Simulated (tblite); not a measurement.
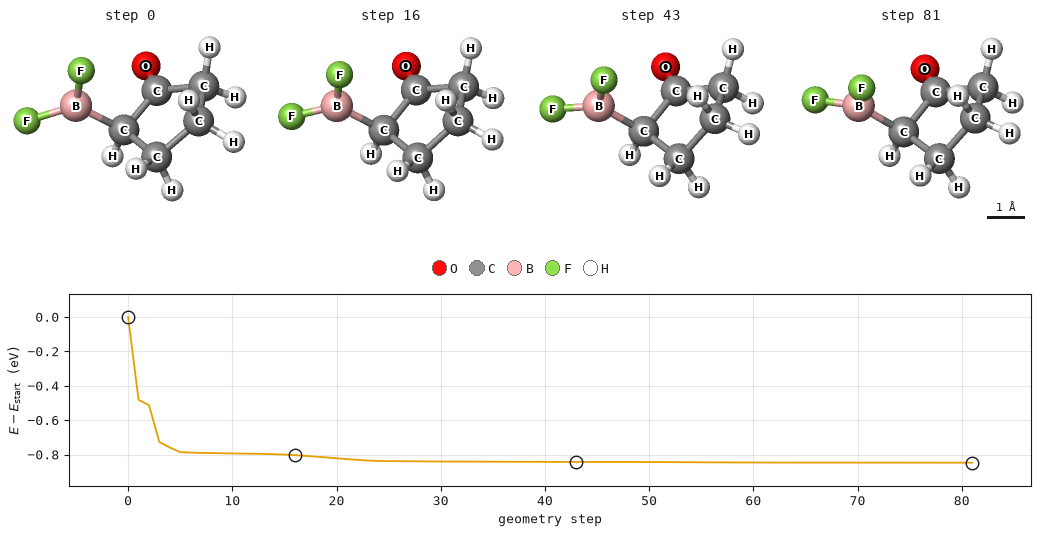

Frames of a relaxation of C5H7BF2O, marked on the history of the run. Style: ball-and-stick. Shown from a free direction.

Level of theory: GFN2-xTB geometry optimisation, gas phase in tblite 0.8.0. 

Question: Describe the path.

Answer: An F atom moves most after the best rigid fit: 0.61 Å. Largest moves by element: F 0.61 Å, H 0.36 Å, C 0.14 Å, O 0.13 Å, B 0.11 Å. Near-neighbour distances that change, for instance: B–F 1.451 → 1.313 Å, C–C 1.491 → 1.533 Å, C–C 1.477 → 1.511 Å, C–H 1.123 → 1.093 Å. Bond angles that change, for instance: F–B–F 119.9° → 114.2°, C–C–C 113.0° → 108.4°, C–C–H 109.6° → 113.1°. Groups turn about B–C by about 25°. After 81 geometry steps the energy has fallen by 0.847 eV. Cost: 0.48 s on 1 thread of Arm Neoverse V1, on a shared host. From step 0 to 16: an F atom moves most (0.19 Å), energy −0.803 eV. From step 16 to 43: an H atom moves most (0.26 Å), energy −0.039 eV. From step 43 to 81: an F atom moves most (0.29 Å), energy −0.004 eV.
